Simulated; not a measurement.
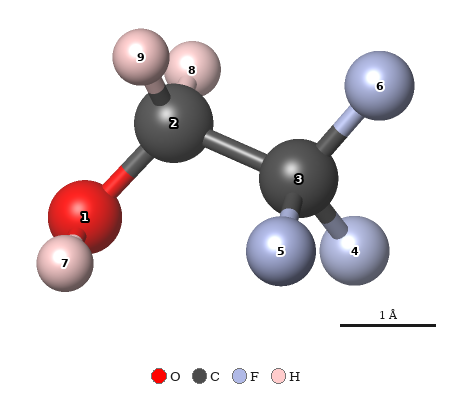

The starting structure (ball-and-stick view, seen at a tilt; atoms are numbered from 1 in the order of the input). Bond lengths as drawn: C–C 1.51 Å, C–F 1.33 to 1.34 Å, C–H 1.09 to 1.10 Å, C–O 1.39 Å and H–O 0.96 Å.

## Geometry relaxation, with input and output: C2H3F3O

- system: C2H3F3O
- method: HF/3-21G, RHF

The geometry comes from this level: PBE0-D4/def2-TZVP. Figures and captions count atoms from 1; the log counts them from 0 in places.

**The input**
```yaml
crystal:
  periodic: [false, false, false]
  atoms:
    - {symbol: O, position_ang: [0.266530, -1.505850, -0.522220]}
    - {symbol: C, position_ang: [0.133530, -0.525950, 0.461010]}
    - {symbol: C, position_ang: [-0.345850, 0.793870, -0.107260]}
    - {symbol: F, position_ang: [-1.549160, 0.702470, -0.671030]}
    - {symbol: F, position_ang: [0.503280, 1.241540, -1.049190]}
    - {symbol: F, position_ang: [-0.410400, 1.722300, 0.853640]}
    - {symbol: H, position_ang: [0.947650, -1.231740, -1.143270]}
    - {symbol: H, position_ang: [-0.612860, -0.871420, 1.177610]}
    - {symbol: H, position_ang: [1.067280, -0.325240, 1.000710]}
basis:
  gaussian:
    orbitals: 3-21G.json
relax:
  f_tol: 0.002
output: {orbitals: {seedname: orbitals}}
hamiltonian:
  xc: hf
```

Machine: 1 thread of Arm Neoverse V2, 24 GiB of memory available, shared host.

Command:
```bash
dft run run.yaml --threads 1 --pin off --max-ram 3480MiB --events-out events.jsonl --progress --plain --runs-dir runs
```

**Log**
```
The last accepted step is kept in runs//last_step.txt (removed where the run ends without a failure and the disk answers)
Functional definition: HF
  name "HF"
  exchange = exact_x
  correlation = 0
716 factors; integrals over basis functions are off by at most 4.0e-4 eV
mean field evaluation 1: about -12192.0596 eV, gradient 4.3e1 eV
mean field evaluation 2: about -12192.3616 eV, gradient 4.4e1 eV
mean field evaluation 4: about -12196.4143 eV, gradient 2.8e0 eV
mean field evaluation 8: about -12196.4538 eV, gradient 1.7e-1 eV
mean field -12196.45393523 eV, -448.2114150664 hartree, gradient 8.3e-5 eV, S^2 0.000000; 0 other end points of the search recorded, 0 dependent functions left out
the calculation of the forces begins
reference -12196.45393523 eV, -448.2114150664 hartree; 25, 25 occupied and 35, 35 virtual orbitals, 716 factors
relax step   1: F+E_penalty+E_count = -12196.45393523 eV  Δ(F+E_penalty+E_count) = +0.000e0 eV  max|allowed force component| = 1.608e0 eV/Å  Δτ_max = 0.0000 Å  (35 SCF iters, accepted)
these checks for a lower state are left out or cut short: starts, cluster_reference, orbital_swaps, neighbouring_geometries, increment
716 factors; integrals over basis functions are off by at most 4.1e-4 eV
mean field evaluation 16: about -12196.5015 eV, gradient 1.6e-3 eV
mean field -12196.50151740 eV, -448.2131636789 hartree, gradient 9.0e-6 eV, S^2 0.000000; 0 other end points of the search recorded, 0 dependent functions left out
the calculation of the forces begins
reference -12196.50151740 eV, -448.2131636789 hartree; 25, 25 occupied and 35, 35 virtual orbitals, 716 factors
relax step   2: F+E_penalty+E_count = -12196.50151740 eV  Δ(F+E_penalty+E_count) = -4.758e-2 eV  max|allowed force component| = 5.445e-1 eV/Å  Δτ_max = 0.0249 Å  (35 SCF iters, accepted)
these checks for a lower state are left out or cut short: starts, cluster_reference, orbital_swaps, neighbouring_geometries, increment
716 factors; integrals over basis functions are off by at most 4.2e-4 eV
mean field -12196.50888554 eV, -448.2134344531 hartree, gradient 9.1e-6 eV, S^2 0.000000; 0 other end points of the search recorded, 0 dependent functions left out
the calculation of the forces begins
reference -12196.50888554 eV, -448.2134344531 hartree; 25, 25 occupied and 35, 35 virtual orbitals, 716 factors
relax step   3: F+E_penalty+E_count = -12196.50888554 eV  Δ(F+E_penalty+E_count) = -7.368e-3 eV  max|allowed force component| = 1.120e-1 eV/Å  Δτ_max = 0.0146 Å  (37 SCF iters, accepted)
these checks for a lower state are left out or cut short: starts, cluster_reference, orbital_swaps, neighbouring_geometries, increment
716 factors; integrals over basis functions are off by at most 4.2e-4 eV
mean field evaluation 32: about -12196.1123 eV, gradient 3.5e-3 eV
mean field -12196.50936942 eV, -448.2134522353 hartree, gradient 9.1e-6 eV, S^2 0.000000; 0 other end points of the search recorded, 0 dependent functions left out
the calculation of the forces begins
reference -12196.50936942 eV, -448.2134522353 hartree; 25, 25 occupied and 35, 35 virtual orbitals, 716 factors
relax step   4: F+E_penalty+E_count = -12196.50936942 eV  Δ(F+E_penalty+E_count) = -4.839e-4 eV  max|allowed force component| = 1.792e-2 eV/Å  Δτ_max = 0.0064 Å  (38 SCF iters, accepted)
these checks for a lower state are left out or cut short: starts, cluster_reference, orbital_swaps, neighbouring_geometries, increment
716 factors; integrals over basis functions are off by at most 4.2e-4 eV
mean field -12196.50935988 eV, -448.2134518845 hartree, gradient 9.0e-6 eV, S^2 0.000000; 0 other end points of the search recorded, 0 dependent functions left out
the calculation of the forces begins
reference -12196.50935988 eV, -448.2134518845 hartree; 25, 25 occupied and 35, 35 virtual orbitals, 716 factors
relax step   5: F+E_penalty+E_count = -12196.50935988 eV  Δ(F+E_penalty+E_count) = +9.545e-6 eV  max|allowed force component| = 6.430e-2 eV/Å  Δτ_max = 0.0119 Å  (38 SCF iters, rejected (line search))
these checks for a lower state are left out or cut short: starts, cluster_reference, orbital_swaps, neighbouring_geometries, increment
716 factors; integrals over basis functions are off by at most 4.2e-4 eV
mean field -12196.50952299 eV, -448.2134578789 hartree, gradient 9.1e-6 eV, S^2 0.000000; 0 other end points of the search recorded, 0 dependent functions left out
the calculation of the forces begins
reference -12196.50952299 eV, -448.2134578789 hartree; 25, 25 occupied and 35, 35 virtual orbitals, 716 factors
relax step   6: F+E_penalty+E_count = -12196.50952299 eV  Δ(F+E_penalty+E_count) = -1.536e-4 eV  max|allowed force component| = 6.515e-3 eV/Å  Δτ_max = 0.0057 Å  (38 SCF iters, accepted)
these checks for a lower state are left out or cut short: starts, cluster_reference, orbital_swaps, neighbouring_geometries, increment
716 factors; integrals over basis functions are off by at most 4.2e-4 eV
mean field evaluation 64: about -12196.5096 eV, gradient 1.7e-4 eV
mean field -12196.50962093 eV, -448.2134614781 hartree, gradient 9.0e-6 eV, S^2 0.000000; 0 other end points of the search recorded, 0 dependent functions left out
the calculation of the forces begins
reference -12196.50962093 eV, -448.2134614781 hartree; 25, 25 occupied and 35, 35 virtual orbitals, 716 factors
relax step   7: F+E_penalty+E_count = -12196.50962093 eV  Δ(F+E_penalty+E_count) = -9.794e-5 eV  max|allowed force component| = 6.266e-3 eV/Å  Δτ_max = 0.0094 Å  (37 SCF iters, accepted)
these checks for a lower state are left out or cut short: starts, cluster_reference, orbital_swaps, neighbouring_geometries, increment
716 factors; integrals over basis functions are off by at most 4.2e-4 eV
mean field -12196.50962997 eV, -448.2134618103 hartree, gradient 9.0e-6 eV, S^2 0.000000; 0 other end points of the search recorded, 0 dependent functions left out
the calculation of the forces begins
reference -12196.50962997 eV, -448.2134618103 hartree; 25, 25 occupied and 35, 35 virtual orbitals, 716 factors
relax step   8: F+E_penalty+E_count = -12196.50962997 eV  Δ(F+E_penalty+E_count) = -9.038e-6 eV  max|allowed force component| = 7.341e-3 eV/Å  Δτ_max = 0.0019 Å  (38 SCF iters, accepted)
these checks for a lower state are left out or cut short: starts, cluster_reference, orbital_swaps, neighbouring_geometries, increment
716 factors; integrals over basis functions are off by at most 4.2e-4 eV
mean field -12196.50963162 eV, -448.2134618709 hartree, gradient 9.0e-6 eV, S^2 0.000000; 0 other end points of the search recorded, 0 dependent functions left out
the calculation of the forces begins
reference -12196.50963162 eV, -448.2134618709 hartree; 25, 25 occupied and 35, 35 virtual orbitals, 716 factors
relax step   9: F+E_penalty+E_count = -12196.50963162 eV  Δ(F+E_penalty+E_count) = -1.649e-6 eV  max|allowed force component| = 5.947e-3 eV/Å  Δτ_max = 0.0014 Å  (37 SCF iters, accepted)
these checks for a lower state are left out or cut short: starts, cluster_reference, orbital_swaps, neighbouring_geometries, increment
716 factors; integrals over basis functions are off by at most 4.2e-4 eV
mean field -12196.50963306 eV, -448.2134619237 hartree, gradient 9.0e-6 eV, S^2 0.000000; 0 other end points of the search recorded, 0 dependent functions left out
the calculation of the forces begins
reference -12196.50963306 eV, -448.2134619237 hartree; 25, 25 occupied and 35, 35 virtual orbitals, 716 factors
relax step  10: F+E_penalty+E_count = -12196.50963306 eV  Δ(F+E_penalty+E_count) = -1.437e-6 eV  max|allowed force component| = 5.704e-4 eV/Å  Δτ_max = 0.0006 Å  (38 SCF iters, accepted)
716 factors; integrals over basis functions are off by at most 4.2e-4 eV
mean field evaluation 96: about -12196.5070 eV, gradient 1.2e0 eV
```

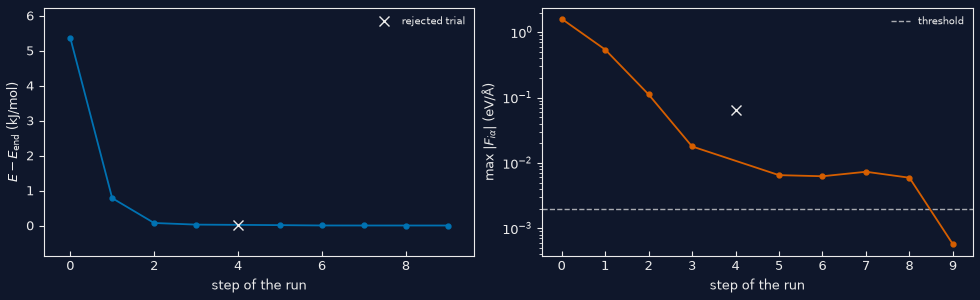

Progress of the relaxation, step by step (the first geometry is step 0 here and step 1 in the log).

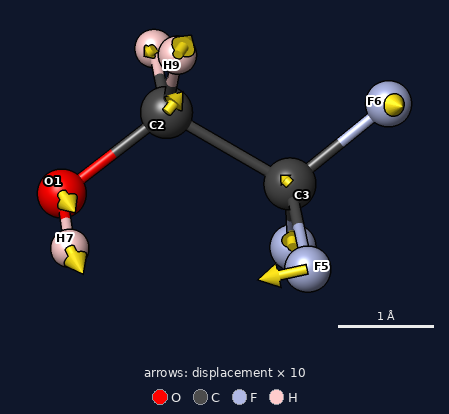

The starting structure with the displacements as yellow arrows, magnified 10 times (ball-and-stick view, seen at a tilt). The two geometries are laid on each other by the best rigid fit. After 9 geometry steps the energy has fallen by 5.37 kJ/mol. Largest force component: 1.6 eV/Å at the start, 0.00057 eV/Å at the end. The line search rejected the trial step at point 4 (counted from 0) and went back. The atom that moves furthest after the best rigid fit is F5 (0.055 Å). By element the largest moves are F 0.055 Å, H 0.039 Å, O 0.032 Å, C 0.031 Å. Among the contacts that change: O1–C2 1.395 → 1.426 Å, C2–C3 1.515 → 1.496 Å, C2–H9 1.097 → 1.080 Å, C2–H8 1.091 → 1.075 Å. Among the angles that change: O1–C2–C3 112.2° → 110.0°. (Atoms are counted from 1 in the order of the input.)

```
mean field -12196.50963306 eV, -448.2134619237 hartree, gradient 9.0e-6 eV, S^2 0.000000; 1 other end points of the search recorded, 0 dependent functions left out
the calculation of the forces begins
reference -12196.50963306 eV, -448.2134619237 hartree; 25, 25 occupied and 35, 35 virtual orbitals, 716 factors
Total energy: -12196.50963306 eV, -448.2134619237 hartree
Atom 0 at     0.279976    -1.485982    -0.542923 Å, force     0.000243     0.000136     0.000176 eV/Å
Atom 1 at     0.124453    -0.512085     0.486640 Å, force    -0.000570    -0.000420     0.000367 eV/Å
Atom 2 at    -0.345585     0.782138    -0.098676 Å, force     0.000046     0.000164     0.000166 eV/Å
Atom 3 at    -1.567884     0.695085    -0.651150 Å, force     0.000017    -0.000086     0.000145 eV/Å
Atom 4 at     0.511509     1.190012    -1.067499 Å, force     0.000153     0.000046    -0.000051 eV/Å
Atom 5 at    -0.384765     1.741688     0.850015 Å, force    -0.000094     0.000174    -0.000056 eV/Å
Atom 6 at     0.962033    -1.210745    -1.171160 Å, force    -0.000015    -0.000064     0.000056 eV/Å
Atom 7 at    -0.619488    -0.882964     1.168196 Å, force     0.000570     0.000233    -0.000380 eV/Å
Atom 8 at     1.039752    -0.317167     1.026556 Å, force    -0.000351    -0.000184    -0.000422 eV/Å
Dipole moment:     0.365308    -0.104689     0.222200 e Å
```

**Trajectory as extended XYZ (Å, eV, eV/Å), 10 frames, from step=1 to step=10**
```
9
Properties=species:S:1:pos:R:3:forces:R:3 step=1 energy=-12196.45393
O     0.2665   -1.5058   -0.5222    0.0496  -0.4272  -0.6748
C     0.1335   -0.5260    0.4610   -0.2889   0.9777   1.6076
C    -0.3458    0.7939   -0.1073    0.3323  -0.8246   0.2305
F    -1.5492    0.7025   -0.6710   -0.6946  -0.1091  -0.2978
F     0.5033    1.2415   -1.0492    0.4704   0.0809  -0.4382
F    -0.4104    1.7223    0.8536    0.0131   0.3562   0.5472
H     0.9476   -1.2317   -1.1433    0.2009  -0.1727  -0.3958
H    -0.6129   -0.8714    1.1776    0.3779   0.1761  -0.3360
H     1.0673   -0.3252    1.0007   -0.4607  -0.0573  -0.2426
9
Properties=species:S:1:pos:R:3:forces:R:3 step=2 energy=-12196.50152
O     0.2693   -1.4958   -0.5353    0.0224  -0.2013  -0.2305
C     0.1300   -0.5184    0.4756   -0.0894   0.5445   0.4772
C    -0.3455    0.7873   -0.1033    0.1385  -0.4146   0.1042
F    -1.5568    0.6942   -0.6703   -0.1938  -0.0048  -0.0809
F     0.5149    1.2217   -1.0520    0.1285   0.0200  -0.1357
F    -0.4051    1.7238    0.8606   -0.0160   0.1823   0.1705
H     0.9513   -1.2338   -1.1678    0.0303  -0.0302  -0.0605
H    -0.6099   -0.8650    1.1808    0.0947  -0.0358  -0.1415
H     1.0518   -0.3140    1.0116   -0.1153  -0.0601  -0.1026
9
Properties=species:S:1:pos:R:3:forces:R:3 step=3 energy=-12196.50889
O     0.2709   -1.4898   -0.5401    0.0006  -0.0594  -0.0530
C     0.1278   -0.5113    0.4832   -0.0137   0.1120   0.0412
C    -0.3455    0.7843   -0.0993    0.0002  -0.0274   0.0022
F    -1.5613    0.6924   -0.6662    0.0200   0.0070   0.0259
F     0.5179    1.2079   -1.0557   -0.0055  -0.0094   0.0111
F    -0.4014    1.7337    0.8595   -0.0013  -0.0046  -0.0312
H     0.9547   -1.2305   -1.1733   -0.0047   0.0196   0.0209
H    -0.6097   -0.8728    1.1762   -0.0165  -0.0313  -0.0131
H     1.0467   -0.3139    1.0157    0.0209  -0.0065  -0.0041
9
Properties=species:S:1:pos:R:3:forces:R:3 step=4 energy=-12196.50937
O     0.2718   -1.4879   -0.5418   -0.0006  -0.0156  -0.0053
C     0.1267   -0.5102    0.4852    0.0072   0.0027  -0.0023
C    -0.3453    0.7832   -0.0987   -0.0114   0.0171  -0.0021
F    -1.5624    0.6921   -0.6623    0.0095   0.0026   0.0121
F     0.5173    1.2021   -1.0581   -0.0059  -0.0078   0.0071
F    -0.3979    1.7366    0.8561    0.0025  -0.0017  -0.0179
H     0.9562   -1.2243   -1.1724    0.0000   0.0142   0.0095
H    -0.6124   -0.8768    1.1742   -0.0050  -0.0066  -0.0035
H     1.0460   -0.3148    1.0178    0.0037  -0.0049   0.0024
9
Properties=species:S:1:pos:R:3:forces:R:3 step=5 energy=-12196.50936 accepted=F
O     0.2772   -1.4875   -0.5435    0.0093   0.0365  -0.0006
C     0.1253   -0.5119    0.4852   -0.0138   0.0108   0.0601
C    -0.3461    0.7829   -0.0965    0.0161  -0.0059  -0.0643
F    -1.5656    0.6932   -0.6545   -0.0120   0.0086   0.0088
F     0.5144    1.1912   -1.0622    0.0037   0.0250  -0.0127
F    -0.3905    1.7435    0.8511    0.0054  -0.0393  -0.0038
H     0.9601   -1.2146   -1.1723   -0.0144  -0.0043   0.0091
H    -0.6166   -0.8804    1.1700   -0.0019  -0.0221   0.0033
H     1.0418   -0.3165    1.0227    0.0076  -0.0092   0.0001
9
Properties=species:S:1:pos:R:3:forces:R:3 step=6 energy=-12196.50952
O     0.2738   -1.4872   -0.5422    0.0049  -0.0028  -0.0041
C     0.1260   -0.5109    0.4860    0.0000  -0.0010  -0.0023
C    -0.3454    0.7830   -0.0987    0.0003   0.0014   0.0014
F    -1.5639    0.6927   -0.6591    0.0020  -0.0003   0.0028
F     0.5160    1.1980   -1.0607   -0.0049  -0.0065   0.0008
F    -0.3944    1.7388    0.8533    0.0029   0.0045  -0.0005
H     0.9575   -1.2188   -1.1716   -0.0006   0.0034   0.0018
H    -0.6143   -0.8793    1.1727   -0.0038   0.0004  -0.0017
H     1.0447   -0.3163    1.0203   -0.0010   0.0009   0.0018
9
Properties=species:S:1:pos:R:3:forces:R:3 step=7 energy=-12196.50962
O     0.2783   -1.4859   -0.5432    0.0045   0.0052   0.0029
C     0.1246   -0.5120    0.4869    0.0019  -0.0011   0.0009
C    -0.3455    0.7821   -0.0983    0.0027  -0.0016  -0.0063
F    -1.5666    0.6938   -0.6529   -0.0048   0.0026  -0.0017
F     0.5131    1.1906   -1.0658   -0.0024   0.0012   0.0000
F    -0.3870    1.7417    0.8501    0.0014  -0.0002   0.0031
H     0.9606   -1.2109   -1.1714   -0.0030  -0.0034   0.0004
H    -0.6184   -0.8824    1.1696    0.0016  -0.0006  -0.0018
H     1.0410   -0.3172    1.0250   -0.0018  -0.0020   0.0025
9
Properties=species:S:1:pos:R:3:forces:R:3 step=8 energy=-12196.50963
O     0.2794   -1.4863   -0.5430   -0.0002   0.0067   0.0028
C     0.1245   -0.5120    0.4864    0.0009  -0.0023   0.0023
C    -0.3457    0.7823   -0.0985    0.0017   0.0010  -0.0073
F    -1.5676    0.6950   -0.6517   -0.0005  -0.0005   0.0003
F     0.5119    1.1908   -1.0668   -0.0015  -0.0012   0.0013
F    -0.3857    1.7417    0.8503    0.0010  -0.0019   0.0017
H     0.9620   -1.2117   -1.1709   -0.0006  -0.0010  -0.0012
H    -0.6190   -0.8826    1.1686    0.0007  -0.0006  -0.0006
H     1.0403   -0.3172    1.0256   -0.0015  -0.0002   0.0007
9
Properties=species:S:1:pos:R:3:forces:R:3 step=9 energy=-12196.50963
O     0.2801   -1.4861   -0.5427    0.0000  -0.0008  -0.0026
C     0.1245   -0.5120    0.4867    0.0015   0.0007  -0.0059
C    -0.3455    0.7821   -0.0987   -0.0017  -0.0006   0.0018
F    -1.5677    0.6949   -0.6514    0.0013   0.0004  -0.0002
F     0.5118    1.1900   -1.0673    0.0000   0.0007  -0.0013
F    -0.3850    1.7416    0.8500    0.0001   0.0003  -0.0005
H     0.9615   -1.2106   -1.1715   -0.0004  -0.0001   0.0013
H    -0.6193   -0.8828    1.1682   -0.0046  -0.0021   0.0046
H     1.0397   -0.3172    1.0265    0.0037   0.0015   0.0029
9
Properties=species:S:1:pos:R:3:forces:R:3 step=10 energy=-12196.50963
O     0.2800   -1.4860   -0.5429    0.0002   0.0001   0.0002
C     0.1245   -0.5121    0.4866   -0.0006  -0.0004   0.0004
C    -0.3456    0.7821   -0.0987    0.0000   0.0002   0.0002
F    -1.5679    0.6951   -0.6512    0.0000  -0.0001   0.0001
F     0.5115    1.1900   -1.0675    0.0002   0.0000  -0.0001
F    -0.3848    1.7417    0.8500   -0.0001   0.0002  -0.0001
H     0.9620   -1.2107   -1.1712    0.0000  -0.0001   0.0001
H    -0.6195   -0.8830    1.1682    0.0006   0.0002  -0.0004
H     1.0398   -0.3172    1.0266   -0.0004  -0.0002  -0.0004
```

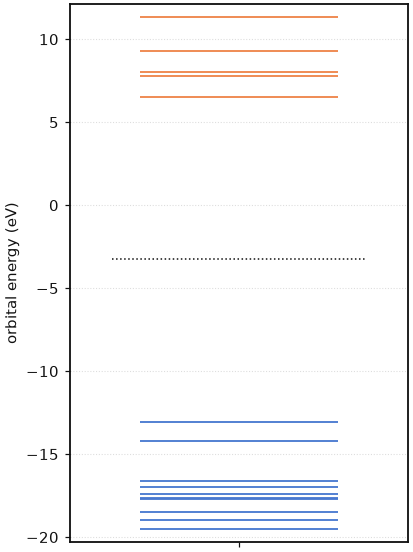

Orbital energies near the frontier; the dotted line parts filled from empty levels, and levels within 0.02 eV of each other stand side by side. Highest filled −13.06 eV, lowest empty 6.55 eV, 19.61 eV apart.

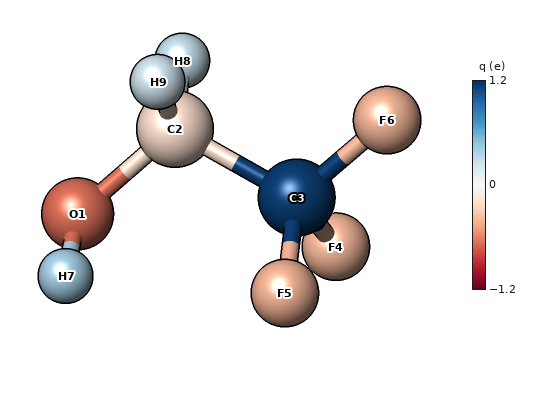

Mulliken charges, as the colour of each atom (ball-and-stick view, seen at a tilt; atoms are numbered from 1 in the order of the input). By element: O −0.66, C −0.20 to +1.13, F −0.40 to −0.38 and H +0.24 to +0.40 e.

**Summary**

```tsv
quantity	value
outcome	converged
total energy	−448.213462 hartree
basis functions	60
largest force	0.001 eV/Å
SCF solution under orbital rotations	stable
HOMO	−13.06 eV
LUMO	6.55 eV
dipole moment	2.11 D
wall time	7.5 s
peak memory	0.13 GiB
```
